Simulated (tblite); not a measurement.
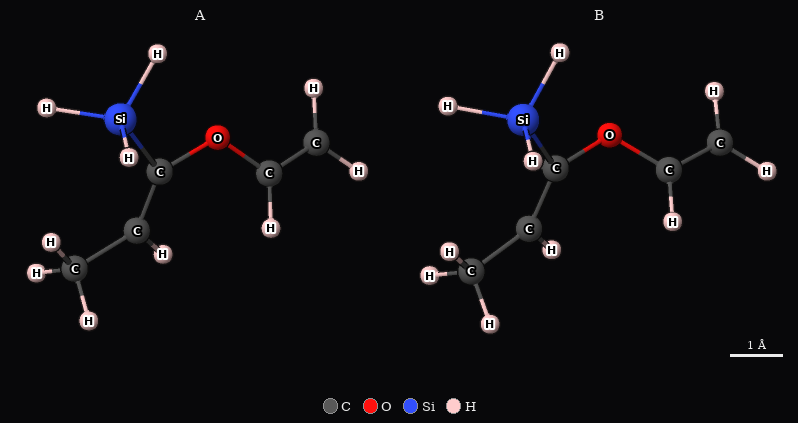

Two geometries of C5H10OSi, drawn at one scale. One is the start of a relaxation, the other its converged end. Style: ball-and-stick. Shown at a tilt.

These are results of tblite, GFN2-xTB geometry optimisation, gas phase, not measurements. 

Which one is relaxed?

Answer. Structure A is the relaxed one. Over 75 geometry steps the energy falls by 0.185 eV. The O atom moves most after the best rigid fit: 0.34 Å. Largest moves by element: O 0.34 Å, H 0.31 Å, C 0.14 Å, Si 0.08 Å. Among the contacts that change: C–Si 1.850 → 1.894 Å, H–Si 1.491 → 1.459 Å, C–C 1.361 → 1.331 Å, C–O 1.407 → 1.381 Å. Bond angles that change, for instance: O–C–Si 114.1° → 108.7°, C–C–C 128.8° → 124.3°, C–Si–H 111.2° → 107.2°. Among other motions, groups turn about C–O by about 25°. The run took 0.48 s on 1 thread of Arm Neoverse V1 (shared host).
